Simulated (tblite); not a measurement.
# Run report: C$_{7}$H$_{7}$Br, molecular dynamics (part 1 of 3)

- system: C$_{7}$H$_{7}$Br (4-bromotoluene), SMILES Cc1ccc(Br)cc1
- method: GFN2-xTB Langevin dynamics, gas phase (tblite 0.8.0)

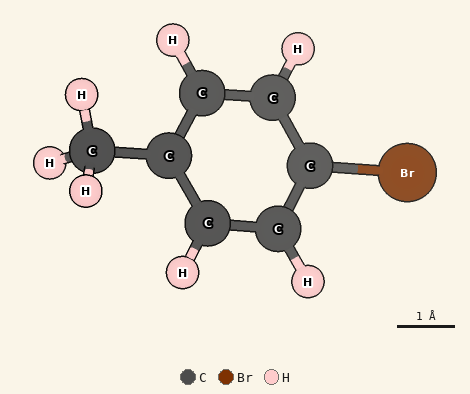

*The starting structure (ball-and-stick view, seen at a tilt).*

Input:
```
{"job": {"kind": "md", "xc": "GFN2-xTB", "basis": "xTB", "temperature": 300, "steps": 2000, "every": 50}, "charge": 0, "multiplicity": 1}
C     -2.258281    -0.201379     0.009070
C     -0.767400    -0.065190     0.014826
C      0.045379    -1.185710     0.141885
C      1.423688    -1.073813     0.131087
C      1.995006     0.178229    -0.011717
Br     3.896562     0.346187    -0.025266
C      1.210678     1.310393    -0.143783
C     -0.166100     1.179779    -0.129152
H     -2.571076    -1.057136     0.602200
H     -2.613512    -0.351116    -1.010849
H     -2.732029     0.695001     0.401397
H     -0.404504    -2.161751     0.251035
H      2.047925    -1.948445     0.233428
H      1.670196     2.280743    -0.255123
H     -0.780946     2.062198    -0.230950
```

The first line tells a small driver script what to run in tblite; the rest is the geometry in Å.

Hardware: 1 CPU thread, shared host.

Launch command:
```bash
OMP_NUM_THREADS=1 python <driver script> task.json out
```

Log:
```
t/fs     T/K      E/eV
    0.0   239.3   -615.86231
   25.0   119.4   -615.53125
   50.0   175.0   -615.49582
   75.0   190.2   -615.55188
  100.0   232.2   -615.61296
  125.0   172.2   -615.52763
  150.0   213.7   -615.49115
  175.0   224.5   -615.38203
  200.0   266.8   -615.35897
  225.0   286.1   -615.46378
  250.0   307.7   -615.46788
  275.0   152.5   -615.35911
  300.0   191.2   -615.39808
  325.0   321.9   -615.57213
  350.0   247.3   -615.39016
  375.0   340.4   -615.61762
  400.0   251.3   -615.33095
  425.0   259.7   -615.15233
  450.0   453.8   -615.34587
  475.0   411.4   -615.25599
  500.0   358.7   -615.03854
  525.0   454.8   -615.17240
  550.0   388.1   -615.16454
  575.0   444.5   -615.49529
  600.0   319.5   -615.28003
  625.0   280.0   -615.12960
  650.0   298.9   -615.26932
  675.0   263.5   -615.25052
  700.0   312.0   -615.44438
  725.0   344.7   -615.32607
  750.0   422.7   -615.43169
  775.0   420.3   -615.50932
  800.0   407.1   -615.56801
  825.0   318.5   -615.48584
  850.0   231.7   -615.38041
  875.0   211.6   -615.49966
  900.0   192.5   -615.39597
  925.0   255.1   -615.36020
  950.0   341.5   -615.46578
  975.0   298.5   -615.48666
 1000.0   223.5   -615.24776
```

Trajectory as extended XYZ (Å, eV, eV/Å), 41 frames, from step=0 to step=40:
```
15
Properties=species:S:1:pos:R:3:forces:R:3 step=0 time_fs=0.0 energy=-615.86231 temperature=239.3
C    -2.2583   -0.2014    0.0091   -0.0037   0.0005  -0.0002
C    -0.7674   -0.0652    0.0148    0.0076  -0.0016  -0.0048
C     0.0454   -1.1857    0.1419    0.0051  -0.0046  -0.0008
C     1.4237   -1.0738    0.1311    0.0043   0.0013  -0.0024
C     1.9950    0.1782   -0.0117   -0.0040   0.0002  -0.0014
Br    3.8966    0.3462   -0.0253   -0.0081   0.0003   0.0000
C     1.2107    1.3104   -0.1438    0.0040   0.0000   0.0004
C    -0.1661    1.1798   -0.1292    0.0043   0.0035   0.0000
H    -2.5711   -1.0571    0.6022   -0.0050  -0.0022   0.0043
H    -2.6135   -0.3511   -1.0108    0.0009   0.0007  -0.0080
H    -2.7320    0.6950    0.4014   -0.0016   0.0056   0.0029
H    -0.4045   -2.1618    0.2510    0.0048  -0.0001   0.0068
H     2.0479   -1.9484    0.2334   -0.0056   0.0032  -0.0013
H     1.6702    2.2807   -0.2551   -0.0044  -0.0039   0.0022
H    -0.7809    2.0622   -0.2310    0.0015  -0.0027   0.0021
15
Properties=species:S:1:pos:R:3:forces:R:3 step=1 time_fs=25.0 energy=-615.53125 temperature=119.4
C    -2.3400   -0.2590   -0.0630    0.4057   0.8937  -0.0066
C    -0.8268   -0.0811    0.0212    0.3928   0.0429  -0.3868
C     0.0290   -1.1999    0.1079   -0.0674   0.8838   0.5148
C     1.4102   -1.0653    0.2078   -0.3216   1.8780  -0.5017
C     1.9916    0.1933   -0.0143   -0.9661   0.3606   0.3113
Br    3.9456    0.3598   -0.0319   -0.9007  -0.0078  -0.0135
C     1.1660    1.3377   -0.1521    0.0773  -1.0883  -0.3630
C    -0.2309    1.2104   -0.0834    0.0521  -0.7468  -0.3131
H    -2.7542   -1.1746    0.3140    0.3990  -0.5071   0.4512
H    -2.7155   -0.2071   -1.0829    0.3396   0.1830  -0.2693
H    -2.8093    0.5659    0.4744   -0.0156  -0.0108   0.0311
H    -0.3630   -2.1955    0.2129   -0.2797  -0.0608  -0.0378
H     2.0407   -1.8722    0.4331    0.5254  -0.9998   0.0135
H     1.6276    2.2688   -0.4588   -0.1411   0.0033   0.4045
H    -0.8601    2.1169   -0.2017    0.5003  -0.8239   0.1653
15
Properties=species:S:1:pos:R:3:forces:R:3 step=2 time_fs=50.0 energy=-615.49582 temperature=175.0
C    -2.2923   -0.2340   -0.0895   -2.9161  -0.0427  -0.4842
C    -0.8623   -0.0870   -0.0408    1.2984   0.7307   0.2843
C    -0.0117   -1.1478    0.1926   -0.7492  -1.3892  -0.0289
C     1.3350   -1.0065    0.2012    2.5342   0.3302  -0.4998
C     1.9502    0.2482    0.0290   -0.3120  -0.6952  -0.0258
Br    3.9426    0.3703   -0.0288   -1.3547   0.0280   0.0661
C     1.1059    1.3360   -0.1296    1.0454   0.6949   0.6685
C    -0.2658    1.1656   -0.1299    0.5871  -0.4100  -0.2409
H    -2.6074   -1.2622    0.1336    0.0974   0.3305   0.3216
H    -2.7563   -0.0477   -1.0910    0.6897   0.0550   0.4043
H    -2.8237    0.4982    0.5652    0.4455  -0.6601  -0.1956
H    -0.3639   -2.1823    0.3391   -0.1942   0.6870  -0.1444
H     1.9761   -1.8941    0.2269   -0.2487   0.3613   0.2900
H     1.5182    2.3588   -0.0992   -0.2125  -0.6373  -0.3381
H    -0.8363    2.0438   -0.2606   -0.7105   0.6170  -0.0770
15
Properties=species:S:1:pos:R:3:forces:R:3 step=3 time_fs=75.0 energy=-615.55188 temperature=190.2
C    -2.3293   -0.2247   -0.0941   -0.9595  -0.8986  -1.0299
C    -0.8550   -0.0544   -0.0419    1.0978  -0.1486   0.4672
C     0.0196   -1.1376    0.2061   -1.0280  -0.6578  -0.2624
C     1.3776   -1.0074    0.1713    0.3402   1.7990   0.1087
C     1.9280    0.2704    0.0406    0.2825  -0.7026  -0.0350
Br    3.8696    0.3544   -0.0142   -0.5093   0.2529   0.0714
C     1.1196    1.3808   -0.0972    0.5614  -0.8345  -0.3598
C    -0.2415    1.1933   -0.2169   -0.0554  -0.8684   0.5668
H    -2.6037   -1.2862   -0.0129    0.2422   0.1736   0.5572
H    -2.7190   -0.0181   -1.1047    0.3227   0.4772   0.1201
H    -2.9552    0.3556    0.5885    0.5731   0.0065   0.0892
H    -0.2751   -2.1888    0.3680   -0.5888   0.8192  -0.1295
H     2.0244   -1.8216    0.3216    0.5082  -0.8720   0.0716
H     1.5917    2.3256   -0.2123    0.0062   0.6588  -0.0271
H    -0.8225    2.0557   -0.3669   -0.7934   0.7952  -0.2084
15
Properties=species:S:1:pos:R:3:forces:R:3 step=4 time_fs=100.0 energy=-615.61296 temperature=232.2
C    -2.2654   -0.1310   -0.1141   -0.4613  -1.6205  -0.9689
C    -0.7989    0.0173   -0.0201    0.3231  -0.6952   0.0009
C    -0.0025   -1.1382    0.1682   -0.1969   0.8062  -0.3153
C     1.3630   -1.0068    0.1852    0.4900   0.0101   0.2259
C     1.9266    0.2589    0.0289   -0.1091  -0.7034   0.1822
Br    3.8024    0.3407    0.0034    0.6219   0.1901   0.0087
C     1.1724    1.4003   -0.1327   -0.0747  -0.9133  -0.1344
C    -0.2092    1.2637   -0.1655    0.3001   0.8719  -0.2532
H    -2.5867   -1.1829    0.0366    0.2557   0.6059   0.4575
H    -2.6437    0.0645   -1.1078    0.2100   0.3354  -0.6134
H    -2.7890    0.5384    0.4998   -0.6022   0.6933   1.1442
H    -0.3909   -2.1472    0.2198   -0.3728   0.3215   0.1091
H     2.0037   -1.8800    0.3472   -0.2362   0.4141  -0.1767
H     1.7015    2.3044   -0.3143   -0.0541   0.6743   0.0177
H    -0.7459    2.2091   -0.3818   -0.0936  -0.9904   0.3156
15
Properties=species:S:1:pos:R:3:forces:R:3 step=5 time_fs=125.0 energy=-615.52763 temperature=172.2
C    -2.2904   -0.0737   -0.0590   -0.4242   1.0673   0.5036
C    -0.8242    0.0729   -0.0044   -0.1373  -1.1141  -0.1547
C    -0.0579   -1.0901    0.1158    0.3178   1.1497   0.2624
C     1.3134   -1.0135    0.1720    0.3494   0.1076  -0.7440
C     1.9300    0.2437    0.0129   -1.2193  -0.8177  -0.1371
Br    3.7812    0.3087    0.0210    0.9347   0.1619   0.0190
C     1.1652    1.3930   -0.1668    0.4396   0.1036   1.4512
C    -0.2189    1.2943   -0.1028    0.4167   1.0352  -0.2437
H    -2.6516   -1.0188    0.2103   -0.1502  -1.4816   0.6867
H    -2.6907    0.0836   -1.0232   -0.1426   0.4097  -1.4032
H    -2.7794    0.6580    0.5694   -0.0793   0.2862   0.3333
H    -0.5397   -2.0130    0.2855   -0.3924  -0.7934  -0.0601
H     1.8568   -1.9633    0.1969    0.1476   0.6588   0.2466
H     1.6544    2.3609   -0.0027   -0.2184  -0.3641  -0.6865
H    -0.8084    2.2153   -0.1348    0.1580  -0.4091  -0.0734
15
Properties=species:S:1:pos:R:3:forces:R:3 step=6 time_fs=150.0 energy=-615.49115 temperature=213.7
C    -2.4416   -0.0722   -0.0565    0.3157   1.2911   1.2831
C    -0.9243    0.0366    0.0078   -0.1280  -0.8544   0.2025
C    -0.1296   -1.1092    0.1490    0.1648  -0.2451  -0.5404
C     1.2642   -1.0343    0.0599   -1.1312   1.8115   0.2095
C     1.8690    0.2404   -0.0157    0.0114  -0.4494   0.4408
Br    3.8291    0.2795    0.0326   -0.7080   0.0974  -0.1330
C     1.1310    1.4248   -0.0059   -0.9292  -1.6298  -1.1633
C    -0.2776    1.2500   -0.0808    1.9198  -0.5746   0.3313
H    -2.8398   -0.9151    0.4910    0.2505  -0.3231   0.0626
H    -2.8304   -0.1138   -1.0529    0.0666   0.0274  -0.5964
H    -2.8695    0.8362    0.4446    0.2691  -0.6252  -0.5355
H    -0.6288   -2.0875    0.2158    0.4129   0.4948  -0.0214
H     1.8312   -1.9181    0.0287    0.6499  -0.7135   0.1182
H     1.5716    2.3718   -0.2815    0.0101  -0.0550   0.5590
H    -0.8390    2.1052   -0.1847   -1.1743   1.7480  -0.2172
15
Properties=species:S:1:pos:R:3:forces:R:3 step=7 time_fs=175.0 energy=-615.38203 temperature=224.5
C    -2.4027   -0.0315   -0.0950   -1.6924   0.3739   0.6410
C    -0.9176    0.0241    0.0850   -1.5117   1.2257  -0.8554
C    -0.1538   -1.0916    0.0397    0.8259  -1.9964   0.0114
C     1.2410   -1.0266    0.0464   -0.4483  -0.0572   1.0541
C     1.8742    0.2117    0.1004    0.7801  -1.9694  -0.6096
Br    3.8753    0.2691    0.0441   -1.2522   0.0663   0.1210
C     1.1028    1.3073   -0.0286   -0.3052   2.6712   0.2916
C    -0.2945    1.2492    0.0183    0.5675   1.1785   0.0810
H    -2.9331   -0.7472    0.5985    0.7738   0.4935  -0.7530
H    -2.6539   -0.3021   -1.1374    0.1919  -0.0463   0.5297
H    -2.9165    0.9653    0.0887    0.8463  -0.9950  -0.1690
H    -0.6734   -2.0708   -0.0144    0.6262   0.6175   0.1515
H     1.7612   -1.9286    0.2774    0.4724  -0.3961  -0.4406
H     1.6276    2.2783   -0.0706   -0.5648  -0.3904  -0.0290
H    -0.9020    2.1810   -0.0007    0.6906  -0.7758  -0.0247
15
Properties=species:S:1:pos:R:3:forces:R:3 step=8 time_fs=200.0 energy=-615.35897 temperature=266.8
C    -2.4051   -0.0211   -0.1827    0.5470  -1.0263  -0.5150
C    -0.8635   -0.0101   -0.0785   -1.7064   1.2313   0.2970
C    -0.1068   -1.1517   -0.0845    1.6321   0.7510   0.6234
C     1.2834   -1.0625    0.1588   -0.5586  -1.2930  -2.0965
C     1.9008    0.1783    0.0500    1.1364  -2.6620   0.7477
Br    3.8315    0.2733    0.0699   -0.3088  -0.0408  -0.0179
C     1.1679    1.2895    0.0901   -0.7237   3.1469   0.3296
C    -0.2263    1.2175    0.0961   -0.1670   0.8214  -0.3369
H    -2.8787   -0.5131    0.6805    0.3706   0.3481  -0.1329
H    -2.7597   -0.5933   -1.0610    0.4959  -0.0044   0.2863
H    -2.8217    0.9571   -0.3386    0.0994   0.4745   0.3347
H    -0.5781   -2.0700   -0.2604   -0.3366  -1.1582   0.0414
H     1.8335   -2.0129   -0.0058   -0.1317   0.8544   0.6009
H     1.7571    2.2424    0.1509   -1.0798  -0.6328  -0.1628
H    -0.8466    2.1437    0.1351    0.7311  -0.8100   0.0010
15
Properties=species:S:1:pos:R:3:forces:R:3 step=9 time_fs=225.0 energy=-615.46378 temperature=286.1
C    -2.2905   -0.0475   -0.3547    1.2412  -0.5194  -2.0585
C    -0.7976   -0.0357   -0.1839    0.7703  -0.1443   0.6626
C    -0.0187   -1.2402   -0.1264   -0.8731   1.6627  -0.1467
C     1.3604   -1.1141   -0.0193   -0.9287  -0.0148   0.2839
C     1.9038    0.1677    0.1330    0.9775  -2.7233  -0.4631
Br    3.7879    0.2933    0.0910    0.5441   0.0383   0.1456
C     1.1748    1.2849    0.1923   -0.5424   1.2913  -0.0340
C    -0.1891    1.2131    0.0527   -0.0210  -2.3002  -0.4943
H    -2.7576   -0.3521    0.5093   -1.0502  -0.5032   1.9899
H    -2.5834   -0.7433   -1.1403    0.1303  -0.3275  -0.0449
H    -2.6580    0.8888   -0.6970   -0.1870   0.9543   0.0832
H    -0.5854   -2.1746   -0.1842    0.6592   0.2729  -0.0908
H     1.9726   -1.9995    0.0060    0.1675   0.0390  -0.0635
H     1.7304    2.1860    0.2875   -0.1053   0.8575   0.1691
H    -0.7975    2.0517    0.0497   -0.7825   1.4167   0.0615
15
Properties=species:S:1:pos:R:3:forces:R:3 step=10 time_fs=250.0 energy=-615.46788 temperature=307.7
C    -2.2495   -0.1782   -0.5570   -1.3684  -1.0889  -0.5352
C    -0.8664   -0.0352   -0.2065    2.8769  -1.2179   0.2280
C    -0.0224   -1.1890   -0.1324   -2.3260   0.1918  -0.4574
C     1.3338   -1.1009   -0.0609   -0.0209  -0.0459   0.9759
C     1.9165    0.1435    0.1834    0.0416  -0.8981  -0.6914
Br    3.8015    0.2988    0.1287    0.2244   0.0372   0.2434
C     1.1150    1.2467    0.2097    1.4130   1.1342   0.2473
C    -0.2138    1.1534   -0.0415   -1.7778   1.5929   0.1120
H    -2.8290   -0.5530    0.2780   -0.3194   0.3452   0.3570
H    -2.3303   -0.9889   -1.2862   -0.1216   0.1439  -0.2747
H    -2.6543    0.7201   -0.9801   -0.3553   0.3689   0.0433
H    -0.6003   -2.1335   -0.2310    0.9824   0.4357   0.0573
H     1.8805   -2.0134    0.0171    0.5371  -0.2584  -0.2408
H     1.5551    2.2237    0.3913   -0.0163  -0.1270  -0.0819
H    -0.7816    2.1028   -0.0794    0.2303  -0.6135   0.0173
15
Properties=species:S:1:pos:R:3:forces:R:3 step=11 time_fs=275.0 energy=-615.35911 temperature=152.5
C    -2.2966   -0.3182   -0.6515   -0.9573   1.1467   1.0807
C    -0.8897   -0.0701   -0.2979    2.5421  -1.3369   0.6546
C    -0.0430   -1.2277   -0.2115    0.5002   2.0616   0.1603
C     1.3423   -1.1318    0.0300   -1.3447  -0.6378  -1.2773
C     1.8930    0.1542    0.0913    0.5486  -0.6830   0.3435
Br    3.8255    0.2864    0.1823   -0.3649   0.0551   0.0066
C     1.1225    1.2965    0.1390   -1.3593  -0.1321   0.0659
C    -0.2819    1.1507    0.0041   -0.1140   0.9736  -0.5282
H    -2.8284   -0.6038    0.2935    0.1311   0.3155  -0.7318
H    -2.4543   -1.1331   -1.3490    0.1642   0.2614  -0.1782
H    -2.6734    0.6655   -0.9985   -0.3686  -0.8616  -0.0362
H    -0.5119   -2.1620   -0.3857   -0.0658  -0.6900  -0.0343
H     1.8588   -2.1184   -0.1154    0.0629   1.4914   0.5837
H     1.5089    2.3149    0.2668    0.0707  -0.7434  -0.0708
H    -0.8792    2.1090    0.0172    0.5546  -1.2203  -0.0384
15
Properties=species:S:1:pos:R:3:forces:R:3 step=12 time_fs=300.0 energy=-615.39808 temperature=191.2
C    -2.2881   -0.2704   -0.6399    0.8841  -1.2276  -0.8156
C    -0.8400   -0.1368   -0.3117    1.1861  -1.4992   0.3156
C     0.0224   -1.2728   -0.2913    0.2583   0.3817   0.6369
C     1.3963   -1.1319   -0.0124   -1.4195  -0.6356  -0.3692
C     1.9128    0.1553    0.0521    0.8225  -0.6494   0.3081
Br    3.8536    0.2364    0.2101   -0.4488   0.2950   0.0174
C     1.1112    1.2664    0.0977   -1.3147  -0.2850   0.1326
C    -0.2922    1.1002   -0.0162    2.1905  -1.2868  -0.1847
H    -2.9045   -0.5212    0.1851   -0.4337  -0.0071   0.9496
H    -2.4435   -1.1026   -1.3724    0.1421   0.9226   0.3063
H    -2.5009    0.6918   -1.0137   -1.0959   0.7369  -0.7015
H    -0.3718   -2.3050   -0.3525    0.0879   0.9043  -0.1387
H     1.9700   -2.0633    0.1578   -0.1227   0.9879  -0.3397
H     1.4594    2.2595    0.3009    0.3992   0.0878  -0.0846
H    -0.8636    1.9408    0.1804   -1.1354   1.2747  -0.0326
```

Timing: the tblite run behind this (15 atoms in its input) took 24 s on one thread of Intel Xeon Platinum 8259CL, with a peak memory of 0.18 GiB. The machine was shared, so the time is rough.
